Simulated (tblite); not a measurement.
# Geometry relaxation of C3H5NO2Si (part 2 of 2)

The same run, continued: C3H5NO2Si, SMILES O[SiH2]c1ccon1; GFN2-xTB geometry optimisation, gas phase (tblite 0.8.0). It belongs to a series of runs on one base structure; here: ring CH replaced by N.

Geometry of the input (Å):
```
O  -2.7333  0.7213  0.3404
Si -1.6583  -0.5078  0.0989
C  0.1186  0.1115  0.0025
C  1.2477  -0.6816  -0.2031
C  2.2817  0.2102  -0.1972
O  1.7942  1.4670  -0.0322
N  0.4195  1.4164  0.0969
H  -2.3189  1.6060  0.3937
H  -2.0212  -1.2382  -1.1310
H  -1.7983  -1.4760  1.2332
H  1.3191  -1.7625  -0.3123
H  3.3503  0.1332  -0.3159
```

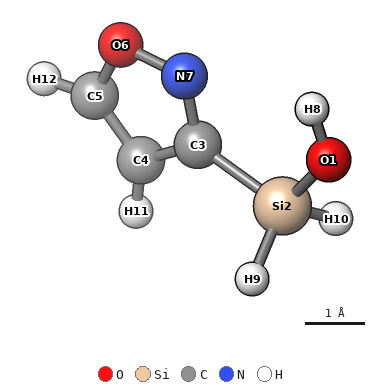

The geometry at step 28 of the log (ball-and-stick view, seen at a tilt; atoms are numbered from 1 in the order of the input).

Trajectory as extended XYZ, continued
```
12
Properties=species:S:1:pos:R:3:forces:R:3 step=18 energy=-591.98884
O    -2.6802    0.7291    0.3322    0.0140   0.0190   0.0020
Si   -1.6846   -0.5264    0.1096    0.0120  -0.0370  -0.0180
C     0.0972    0.0626   -0.0062    0.0180  -0.0100   0.0140
C     1.2819   -0.6980   -0.1978    0.0040   0.0020  -0.0260
C     2.2747    0.2317   -0.2030   -0.0260  -0.0020   0.0270
O     1.7512    1.4485   -0.0256    0.0410   0.0020  -0.0150
N     0.4039    1.3296    0.0940    0.0100  -0.0150  -0.0050
H    -2.3294    1.6146    0.3931    0.0110   0.0240   0.0010
H    -2.0236   -1.1781   -1.1544   -0.0270  -0.0150  -0.0020
H    -1.7856   -1.4223    1.2598   -0.0270  -0.0210   0.0140
H     1.3557   -1.7587   -0.3148    0.0130   0.0320   0.0040
H     3.3400    0.1667   -0.3128   -0.0420   0.0210   0.0040
12
Properties=species:S:1:pos:R:3:forces:R:3 step=19 energy=-591.98917
O    -2.6793    0.7310    0.3323    0.0280   0.0110   0.0000
Si   -1.6859   -0.5267    0.1096    0.0210  -0.0220  -0.0170
C     0.0983    0.0586   -0.0065    0.0050   0.0050   0.0140
C     1.2852   -0.6987   -0.1983   -0.0150   0.0030  -0.0210
C     2.2751    0.2342   -0.2027   -0.0180  -0.0210   0.0220
O     1.7493    1.4498   -0.0252    0.0220  -0.0220  -0.0160
N     0.4019    1.3265    0.0939    0.0120  -0.0090  -0.0030
H    -2.3259    1.6154    0.3927    0.0100   0.0260   0.0020
H    -2.0286   -1.1778   -1.1530   -0.0250  -0.0180  -0.0130
H    -1.7903   -1.4218    1.2593   -0.0240  -0.0270   0.0250
H     1.3614   -1.7595   -0.3153    0.0160   0.0410   0.0040
H     3.3400    0.1685   -0.3129   -0.0310   0.0320   0.0050
12
Properties=species:S:1:pos:R:3:forces:R:3 step=20 energy=-591.98950
O    -2.6778    0.7331    0.3324    0.0440   0.0070  -0.0030
Si   -1.6870   -0.5274    0.1094    0.0230  -0.0080  -0.0090
C     0.0995    0.0546   -0.0065   -0.0140   0.0180   0.0080
C     1.2881   -0.6994   -0.1992   -0.0320   0.0020  -0.0080
C     2.2751    0.2362   -0.2019   -0.0010  -0.0320   0.0090
O     1.7477    1.4506   -0.0250   -0.0050  -0.0350  -0.0100
N     0.4002    1.3232    0.0938    0.0090   0.0070   0.0000
H    -2.3221    1.6168    0.3923    0.0080   0.0170   0.0010
H    -2.0342   -1.1779   -1.1519   -0.0210  -0.0190  -0.0200
H    -1.7955   -1.4218    1.2593   -0.0200  -0.0270   0.0250
H     1.3675   -1.7598   -0.3157    0.0170   0.0320   0.0020
H     3.3395    0.1710   -0.3129   -0.0080   0.0360   0.0040
12
Properties=species:S:1:pos:R:3:forces:R:3 step=21 energy=-591.98984
O    -2.6752    0.7352    0.3323    0.0540  -0.0040  -0.0060
Si   -1.6876   -0.5284    0.1090    0.0120   0.0010   0.0040
C     0.1004    0.0510   -0.0064   -0.0290   0.0280   0.0000
C     1.2904   -0.7000   -0.2003   -0.0390   0.0000   0.0080
C     2.2750    0.2376   -0.2009    0.0110  -0.0320  -0.0080
O     1.7461    1.4509   -0.0251   -0.0270  -0.0340  -0.0010
N     0.3987    1.3202    0.0937    0.0030   0.0220   0.0040
H    -2.3183    1.6185    0.3920    0.0100   0.0110   0.0000
H    -2.0401   -1.1783   -1.1513   -0.0140  -0.0170  -0.0190
H    -1.8009   -1.4222    1.2597   -0.0130  -0.0190   0.0150
H     1.3738   -1.7594   -0.3161    0.0140   0.0080  -0.0020
H     3.3387    0.1741   -0.3128    0.0190   0.0340   0.0030
12
Properties=species:S:1:pos:R:3:forces:R:3 step=22 energy=-591.99018
O    -2.6715    0.7373    0.3322    0.0520  -0.0050  -0.0060
Si   -1.6879   -0.5297    0.1087   -0.0040  -0.0010   0.0130
C     0.1007    0.0480   -0.0063   -0.0350   0.0280  -0.0080
C     1.2919   -0.7004   -0.2011   -0.0340  -0.0030   0.0210
C     2.2750    0.2384   -0.2001    0.0160  -0.0200  -0.0210
O     1.7443    1.4506   -0.0252   -0.0340  -0.0190   0.0080
N     0.3973    1.3177    0.0937   -0.0040   0.0300   0.0060
H    -2.3143    1.6206    0.3917    0.0140   0.0020  -0.0010
H    -2.0461   -1.1791   -1.1509   -0.0040  -0.0110  -0.0100
H    -1.8066   -1.4231    1.2604   -0.0060  -0.0080   0.0010
H     1.3801   -1.7588   -0.3165    0.0050  -0.0210  -0.0050
H     3.3383    0.1779   -0.3126    0.0340   0.0280   0.0030
12
Properties=species:S:1:pos:R:3:forces:R:3 step=23 energy=-591.99047
O    -2.6672    0.7391    0.3320    0.0350  -0.0050  -0.0050
Si   -1.6881   -0.5312    0.1085   -0.0180  -0.0090   0.0140
C     0.1005    0.0460   -0.0063   -0.0260   0.0200  -0.0120
C     1.2925   -0.7007   -0.2015   -0.0180  -0.0060   0.0240
C     2.2750    0.2387   -0.1997    0.0080  -0.0040  -0.0250
O     1.7424    1.4500   -0.0252   -0.0220   0.0010   0.0130
N     0.3960    1.3160    0.0938   -0.0100   0.0250   0.0050
H    -2.3106    1.6226    0.3914    0.0210  -0.0010  -0.0020
H    -2.0515   -1.1802   -1.1507    0.0060  -0.0040   0.0020
H    -1.8118   -1.4241    1.2610    0.0020   0.0000  -0.0110
H     1.3855   -1.7584   -0.3169   -0.0090  -0.0360  -0.0060
H     3.3386    0.1816   -0.3124    0.0300   0.0190   0.0030
12
Properties=species:S:1:pos:R:3:forces:R:3 step=24 energy=-591.99066
O    -2.6638    0.7401    0.3318    0.0140   0.0040  -0.0010
Si   -1.6884   -0.5323    0.1086   -0.0180  -0.0140   0.0070
C     0.0999    0.0452   -0.0066   -0.0100   0.0050  -0.0110
C     1.2926   -0.7010   -0.2013   -0.0020  -0.0060   0.0180
C     2.2750    0.2387   -0.1999   -0.0040   0.0070  -0.0190
O     1.7409    1.4497   -0.0250   -0.0050   0.0120   0.0110
N     0.3949    1.3155    0.0939   -0.0100   0.0110   0.0020
H    -2.3079    1.6238    0.3912    0.0270  -0.0040  -0.0030
H    -2.0548   -1.1811   -1.1505    0.0120  -0.0010   0.0090
H    -1.8151   -1.4250    1.2612    0.0050   0.0020  -0.0130
H     1.3886   -1.7585   -0.3173   -0.0200  -0.0290  -0.0040
H     3.3393    0.1842   -0.3121    0.0110   0.0130   0.0040
12
Properties=species:S:1:pos:R:3:forces:R:3 step=25 energy=-591.99076
O    -2.6620    0.7407    0.3317   -0.0010   0.0070   0.0010
Si   -1.6888   -0.5331    0.1087   -0.0090  -0.0100   0.0000
C     0.0993    0.0452   -0.0069    0.0020  -0.0050  -0.0060
C     1.2924   -0.7012   -0.2009    0.0070  -0.0040   0.0070
C     2.2750    0.2388   -0.2004   -0.0120   0.0100  -0.0080
O     1.7401    1.4497   -0.0247    0.0040   0.0110   0.0050
N     0.3943    1.3156    0.0940   -0.0080  -0.0030  -0.0010
H    -2.3061    1.6243    0.3911    0.0310  -0.0020  -0.0030
H    -2.0561   -1.1816   -1.1502    0.0120  -0.0010   0.0080
H    -1.8165   -1.4255    1.2609    0.0060  -0.0010  -0.0070
H     1.3895   -1.7591   -0.3175   -0.0260  -0.0120  -0.0010
H     3.3399    0.1856   -0.3120   -0.0070   0.0110   0.0050
12
Properties=species:S:1:pos:R:3:forces:R:3 step=26 energy=-591.99084
O    -2.6608    0.7411    0.3316   -0.0070   0.0100   0.0020
Si   -1.6892   -0.5337    0.1088    0.0020  -0.0020  -0.0040
C     0.0990    0.0452   -0.0072    0.0080  -0.0110   0.0000
C     1.2925   -0.7014   -0.2004    0.0080  -0.0010  -0.0030
C     2.2749    0.2391   -0.2009   -0.0120   0.0080   0.0020
O     1.7397    1.4499   -0.0244    0.0030   0.0050  -0.0010
N     0.3937    1.3156    0.0941   -0.0050  -0.0120  -0.0030
H    -2.3043    1.6245    0.3909    0.0320  -0.0030  -0.0030
H    -2.0566   -1.1821   -1.1498    0.0110  -0.0030   0.0040
H    -1.8173   -1.4258    1.2606    0.0060  -0.0060   0.0000
H     1.3895   -1.7597   -0.3176   -0.0270   0.0050   0.0020
H     3.3402    0.1867   -0.3118   -0.0180   0.0090   0.0050
12
Properties=species:S:1:pos:R:3:forces:R:3 step=27 energy=-591.99093
O    -2.6594    0.7419    0.3316   -0.0100   0.0090   0.0020
Si   -1.6897   -0.5344    0.1089    0.0130   0.0110  -0.0060
C     0.0987    0.0448   -0.0076    0.0110  -0.0140   0.0060
C     1.2927   -0.7017   -0.1999    0.0040   0.0030  -0.0130
C     2.2745    0.2396   -0.2015   -0.0090   0.0030   0.0130
O     1.7390    1.4502   -0.0240   -0.0040  -0.0040  -0.0070
N     0.3929    1.3153    0.0941   -0.0030  -0.0170  -0.0030
H    -2.3012    1.6247    0.3907    0.0310  -0.0040  -0.0030
H    -2.0572   -1.1827   -1.1493    0.0080  -0.0060  -0.0030
H    -1.8183   -1.4264    1.2602    0.0050  -0.0090   0.0060
H     1.3892   -1.7604   -0.3178   -0.0240   0.0220   0.0040
H     3.3401    0.1884   -0.3114   -0.0240   0.0060   0.0030
12
Properties=species:S:1:pos:R:3:forces:R:3 step=28 energy=-591.99108
O    -2.6570    0.7435    0.3315   -0.0070   0.0080   0.0020
Si   -1.6905   -0.5354    0.1090    0.0220   0.0240  -0.0050
C     0.0984    0.0435   -0.0081    0.0080  -0.0140   0.0140
C     1.2931   -0.7023   -0.1994   -0.0030   0.0090  -0.0240
C     2.2737    0.2405   -0.2021    0.0000  -0.0040   0.0260
O     1.7376    1.4507   -0.0236   -0.0170  -0.0130  -0.0140
N     0.3915    1.3144    0.0940   -0.0020  -0.0180  -0.0030
H    -2.2954    1.6251    0.3902    0.0290  -0.0080  -0.0030
H    -2.0584   -1.1836   -1.1486    0.0050  -0.0080  -0.0100
H    -1.8200   -1.4274    1.2599    0.0050  -0.0100   0.0110
H     1.3887   -1.7613   -0.3181   -0.0170   0.0360   0.0070
H     3.3396    0.1916   -0.3107   -0.0220   0.0000   0.0010
12
Properties=species:S:1:pos:R:3:forces:R:3 step=29 energy=-591.99129
O    -2.6534    0.7462    0.3314    0.0000   0.0020   0.0010
Si   -1.6913   -0.5367    0.1091    0.0220   0.0310  -0.0010
C     0.0981    0.0412   -0.0087   -0.0010  -0.0100   0.0200
C     1.2938   -0.7030   -0.1992   -0.0120   0.0130  -0.0320
C     2.2726    0.2419   -0.2024    0.0080  -0.0080   0.0350
O     1.7350    1.4511   -0.0231   -0.0300  -0.0180  -0.0180
N     0.3890    1.3125    0.0939   -0.0040  -0.0120  -0.0020
H    -2.2861    1.6256    0.3893    0.0240  -0.0120  -0.0030
H    -2.0602   -1.1851   -1.1478    0.0030  -0.0080  -0.0140
H    -1.8227   -1.4290    1.2596    0.0060  -0.0070   0.0100
H     1.3880   -1.7621   -0.3184   -0.0040   0.0390   0.0070
H     3.3384    0.1967   -0.3097   -0.0120  -0.0100  -0.0030
12
Properties=species:S:1:pos:R:3:forces:R:3 step=30 energy=-591.99151
O    -2.6492    0.7491    0.3314    0.0090  -0.0020   0.0000
Si   -1.6919   -0.5377    0.1092    0.0100   0.0220   0.0040
C     0.0977    0.0383   -0.0089   -0.0110  -0.0010   0.0210
C     1.2944   -0.7035   -0.1995   -0.0190   0.0150  -0.0300
C     2.2712    0.2432   -0.2022    0.0120  -0.0090   0.0340
O     1.7316    1.4513   -0.0229   -0.0340  -0.0130  -0.0170
N     0.3861    1.3102    0.0937   -0.0080  -0.0010   0.0010
H    -2.2753    1.6261    0.3883    0.0180  -0.0150  -0.0030
H    -2.0622   -1.1868   -1.1472    0.0030  -0.0040  -0.0130
H    -1.8255   -1.4308    1.2594    0.0080   0.0010   0.0050
H     1.3872   -1.7624   -0.3186    0.0100   0.0270   0.0050
H     3.3370    0.2022   -0.3086    0.0020  -0.0200  -0.0070
12
Properties=species:S:1:pos:R:3:forces:R:3 step=31 energy=-591.99167
O    -2.6460    0.7513    0.3314    0.0110  -0.0060   0.0000
Si   -1.6922   -0.5382    0.1092   -0.0050   0.0030   0.0040
C     0.0973    0.0362   -0.0087   -0.0170   0.0070   0.0140
C     1.2945   -0.7036   -0.2003   -0.0170   0.0110  -0.0170
C     2.2703    0.2440   -0.2014    0.0060  -0.0040   0.0220
O     1.7286    1.4512   -0.0231   -0.0220  -0.0010  -0.0100
N     0.3837    1.3084    0.0936   -0.0110   0.0090   0.0030
H    -2.2670    1.6262    0.3875    0.0140  -0.0110  -0.0030
H    -2.0635   -1.1879   -1.1471    0.0050   0.0010  -0.0060
H    -1.8273   -1.4320    1.2595    0.0080   0.0080  -0.0020
H     1.3868   -1.7620   -0.3187    0.0190   0.0080   0.0010
H     3.3359    0.2059   -0.3080    0.0100  -0.0260  -0.0070
12
Properties=species:S:1:pos:R:3:forces:R:3 step=32 energy=-591.99177
O    -2.6443    0.7523    0.3313    0.0080  -0.0040   0.0000
Si   -1.6923   -0.5384    0.1093   -0.0140  -0.0140   0.0020
C     0.0967    0.0352   -0.0083   -0.0150   0.0100   0.0050
C     1.2942   -0.7034   -0.2010   -0.0120   0.0060  -0.0020
C     2.2699    0.2443   -0.2004   -0.0030   0.0020   0.0070
O     1.7267    1.4511   -0.0235   -0.0060   0.0090  -0.0010
N     0.3822    1.3075    0.0936   -0.0110   0.0120   0.0040
H    -2.2626    1.6259    0.3871    0.0130  -0.0070  -0.0020
H    -2.0639   -1.1884   -1.1471    0.0060   0.0050  -0.0010
H    -1.8279   -1.4324    1.2595    0.0080   0.0100  -0.0040
H     1.3868   -1.7615   -0.3187    0.0210  -0.0040  -0.0020
H     3.3355    0.2071   -0.3078    0.0060  -0.0250  -0.0050
12
Properties=species:S:1:pos:R:3:forces:R:3 step=33 energy=-591.99184
O    -2.6433    0.7527    0.3314    0.0030  -0.0010   0.0010
Si   -1.6926   -0.5386    0.1094   -0.0150  -0.0200  -0.0020
C     0.0961    0.0349   -0.0079   -0.0100   0.0090  -0.0030
C     1.2938   -0.7031   -0.2016   -0.0050   0.0010   0.0090
C     2.2696    0.2445   -0.1997   -0.0120   0.0070  -0.0060
O     1.7254    1.4512   -0.0237    0.0070   0.0130   0.0060
N     0.3812    1.3073    0.0937   -0.0070   0.0100   0.0030
H    -2.2597    1.6256    0.3868    0.0120  -0.0020  -0.0020
H    -2.0639   -1.1887   -1.1472    0.0050   0.0050   0.0000
H    -1.8280   -1.4325    1.2594    0.0060   0.0070  -0.0010
H     1.3872   -1.7612   -0.3187    0.0190  -0.0070  -0.0030
H     3.3354    0.2070   -0.3078   -0.0030  -0.0220  -0.0030
12
Properties=species:S:1:pos:R:3:forces:R:3 step=34 energy=-591.99191
O    -2.6422    0.7532    0.3314   -0.0030   0.0020   0.0020
Si   -1.6931   -0.5392    0.1094   -0.0090  -0.0170  -0.0050
C     0.0953    0.0348   -0.0076   -0.0020   0.0060  -0.0090
C     1.2932   -0.7027   -0.2020    0.0000  -0.0020   0.0180
C     2.2692    0.2449   -0.1990   -0.0160   0.0080  -0.0160
O     1.7243    1.4516   -0.0239    0.0140   0.0110   0.0110
N     0.3800    1.3074    0.0938   -0.0020   0.0050   0.0010
H    -2.2566    1.6252    0.3864    0.0100  -0.0010  -0.0010
H    -2.0639   -1.1890   -1.1472    0.0030   0.0030  -0.0030
H    -1.8281   -1.4325    1.2593    0.0040   0.0020   0.0060
H     1.3878   -1.7609   -0.3187    0.0150  -0.0030  -0.0020
H     3.3352    0.2066   -0.3079   -0.0150  -0.0160   0.0000
12
Properties=species:S:1:pos:R:3:forces:R:3 step=35 energy=-591.99198
O    -2.6407    0.7538    0.3315   -0.0060   0.0040   0.0020
Si   -1.6939   -0.5401    0.1093    0.0000  -0.0050  -0.0060
C     0.0944    0.0347   -0.0075    0.0050   0.0030  -0.0120
C     1.2926   -0.7024   -0.2021    0.0040  -0.0030   0.0200
C     2.2684    0.2455   -0.1987   -0.0160   0.0070  -0.0190
O     1.7231    1.4522   -0.0238    0.0130   0.0050   0.0120
N     0.3787    1.3075    0.0940    0.0050   0.0000   0.0000
H    -2.2524    1.6247    0.3860    0.0080   0.0000  -0.0010
H    -2.0640   -1.1894   -1.1473    0.0000   0.0000  -0.0080
H    -1.8283   -1.4327    1.2593    0.0020  -0.0040   0.0120
H     1.3888   -1.7606   -0.3188    0.0090   0.0050  -0.0010
H     3.3345    0.2061   -0.3079   -0.0240  -0.0100   0.0020
12
Properties=species:S:1:pos:R:3:forces:R:3 step=36 energy=-591.99205
O    -2.6391    0.7547    0.3315   -0.0060   0.0040   0.0010
Si   -1.6948   -0.5412    0.1092    0.0090   0.0070  -0.0040
C     0.0935    0.0345   -0.0075    0.0070  -0.0010  -0.0100
C     1.2921   -0.7022   -0.2018    0.0040  -0.0020   0.0150
C     2.2672    0.2463   -0.1987   -0.0100   0.0030  -0.0160
O     1.7219    1.4529   -0.0235    0.0060  -0.0020   0.0100
N     0.3772    1.3075    0.0941    0.0080  -0.0030  -0.0010
H    -2.2474    1.6243    0.3854    0.0050  -0.0020  -0.0010
H    -2.0642   -1.1899   -1.1475   -0.0030  -0.0030  -0.0120
H    -1.8286   -1.4330    1.2595   -0.0010  -0.0080   0.0140
H     1.3900   -1.7604   -0.3190    0.0040   0.0110   0.0000
H     3.3334    0.2057   -0.3078   -0.0240  -0.0040   0.0030
12
Properties=species:S:1:pos:R:3:forces:R:3 step=37 energy=-591.99210
O    -2.6379    0.7555    0.3316   -0.0030   0.0010   0.0010
Si   -1.6954   -0.5419    0.1091    0.0110   0.0120  -0.0010
C     0.0928    0.0343   -0.0078    0.0060  -0.0020  -0.0050
C     1.2917   -0.7021   -0.2012    0.0010   0.0000   0.0070
C     2.2662    0.2470   -0.1990   -0.0020   0.0000  -0.0080
O     1.7210    1.4533   -0.0230   -0.0010  -0.0060   0.0050
N     0.3762    1.3073    0.0942    0.0070  -0.0030  -0.0010
H    -2.2434    1.6239    0.3850    0.0020  -0.0020  -0.0010
H    -2.0644   -1.1902   -1.1479   -0.0040  -0.0030  -0.0100
H    -1.8289   -1.4333    1.2599   -0.0010  -0.0060   0.0100
H     1.3911   -1.7601   -0.3191    0.0000   0.0100   0.0010
H     3.3321    0.2056   -0.3077   -0.0140   0.0000   0.0010
12
Properties=species:S:1:pos:R:3:forces:R:3 step=38 energy=-591.99212
O    -2.6375    0.7558    0.3316   -0.0010  -0.0010   0.0000
Si   -1.6954   -0.5420    0.1090    0.0060   0.0070   0.0010
C     0.0928    0.0341   -0.0080    0.0020  -0.0010  -0.0010
C     1.2917   -0.7021   -0.2009    0.0000   0.0010   0.0010
C     2.2657    0.2472   -0.1993    0.0010  -0.0010  -0.0010
O     1.7206    1.4534   -0.0228   -0.0040  -0.0040   0.0010
N     0.3759    1.3071    0.0942    0.0030  -0.0010   0.0000
H    -2.2420    1.6238    0.3848    0.0000  -0.0020  -0.0010
H    -2.0646   -1.1903   -1.1483   -0.0030  -0.0010  -0.0050
H    -1.8290   -1.4334    1.2603   -0.0010  -0.0020   0.0040
H     1.3917   -1.7598   -0.3192   -0.0010   0.0050   0.0010
H     3.3314    0.2056   -0.3076   -0.0040   0.0010   0.0000
```

Results in brief

| quantity | value |
| --- | --- |
| outcome | converged |
| total energy | −591.9921 eV |
| hardware | 1 CPU thread, shared host |
| peak memory | 0.18 GiB |

Run time: the GFN2-xTB geometry optimisation behind this (12 atoms in its input) took 0.33 s (wall time) on one thread of Arm Neoverse N1. The machine was shared with other jobs, which can slow a run.
